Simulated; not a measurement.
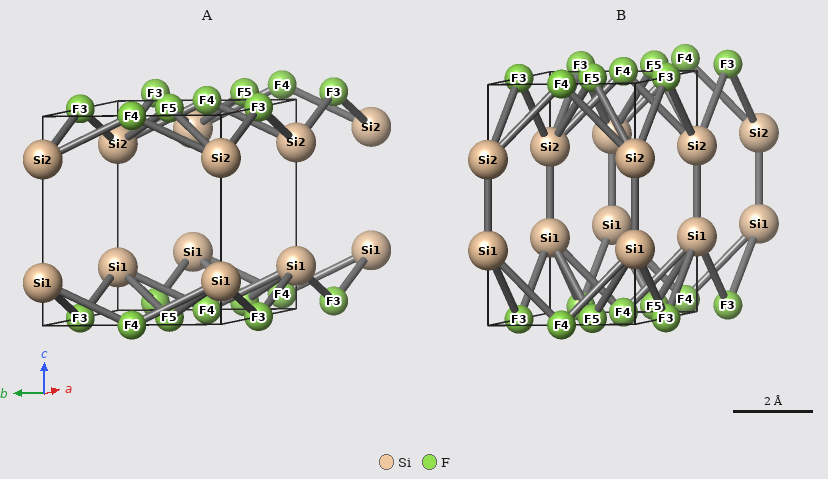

Two geometries of crystalline Si2F3 (a generated structure, set up in P6/mmm) (coarse preliminary run), drawn at one scale. One is the start of a relaxation, the other its converged end. The picture is a ball-and-stick view of the cell of the calculation, repeated 2 × 1 × 1 with one cell outlined, seen from a free direction.

These are results of DFT PBE, scalar-relativistic, plane waves, PAW, not measurements. Set-up: plane-wave cutoff 420 eV; k-point mesh 6 × 6 × 4; occupations gaussian; smearing width 0.1 eV; collinear spin; cell and atoms relaxed; force threshold 0.04 eV/Å; at most 70 steps.

> Which geometry has the lower energy?

Structure A is the relaxed one. The largest moves relative to the cell, 0.57 Å, are those of Si1 and Si2. Si1 goes along −c. F stays in place. Cell: a = b 3.766 → 4.568 Å (+21.3 %), c 6.177 → 5.366 Å (−13.1 %). Volume +27.8 %. Near-neighbour distances that change, for instance: Si1–Si2 3.847 → 2.202 Å, Si1–Si2 (another image) 2.330 → 3.164 Å, Si1–F3 2.692 → 2.536 Å. New bonds form, among them: Si1–Si2 (3.85 → 2.20 Å). The space group stays P6/mmm (No. 191). After 11 accepted moves (15 points after the start) the energy has fallen by 1123 meV per atom. The largest force component goes from 1 to 0.0076 eV/Å. Pressure: 15.26 GPa at the start and 0.02 GPa at the end. The line search rejected the trial step at point 5 of the run. At 3 points the geometry stayed and the basis and grid were re-selected for the new cell (energy shift of 95.0 meV per atom at most each time). The program noted that the starting moments weren't kept. The run may lie on a higher electronic state than the lowest, so the end point isn't shown to be the ground-state structure.

Cost: the PBE cell relaxation behind this (5 atoms in its input) took 3.3 min of wall time on one thread of Intel Xeon at 2.5 GHz (Skylake/Cascade Lake), with a peak memory of 0.42 GiB. Command: `dft run input.yaml --threads 1 --pin off --max-ram 2560MiB --backend cpu --events-out ev --progress --plain --runs-dir out`. The host was shared, so the time is rough. The program was a development build.
